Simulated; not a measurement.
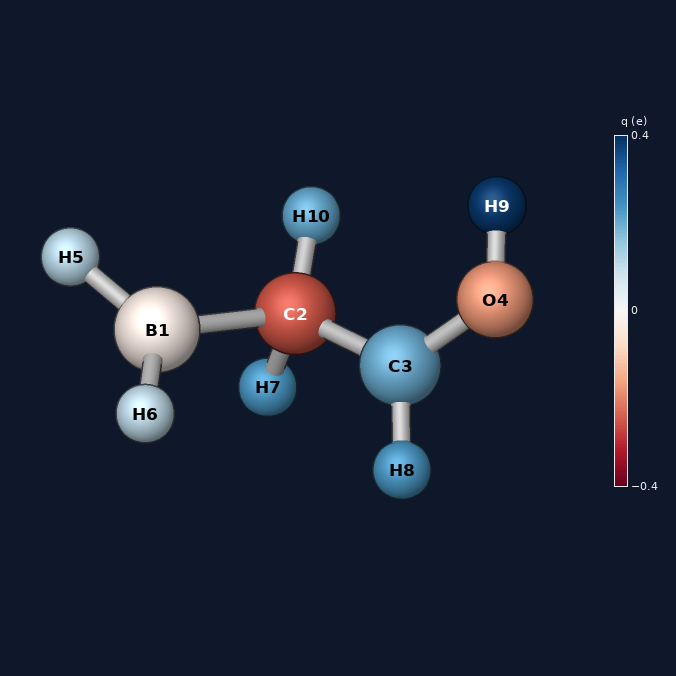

Atoms are coloured by their Mulliken charges. The species has charge +1 and is a spin singlet. The geometry was computed by an optimisation with PBE0-D4/def2-TZVP. No frequency run is at hand to confirm it as a minimum. Properties computed with RKS PBE0-D4/def2-TZVP.

> Which atom carries the highest charge (most positive or least negative)?

H9 (0.39 e).

> And the lowest?

C2 (−0.25 e).

Give the Mulliken charges atom by atom.

```
atom  value (e)
  B1      −0.03
  C2      −0.25
  C3       0.20
  O4      −0.17
  H5       0.11
  H6       0.10
  H7       0.23
  H8       0.23
  H9       0.39
 H10       0.20
```

Mulliken values depend strongly on the basis set and can even reverse the polarity of a bond.

Cost: the PBE0-D4/def2-TZVP run behind this (10 atoms in its input) needed 90 s of wall time on 2 threads of Arm Neoverse V2. The host was shared, so the time is rough. The program was a development build.
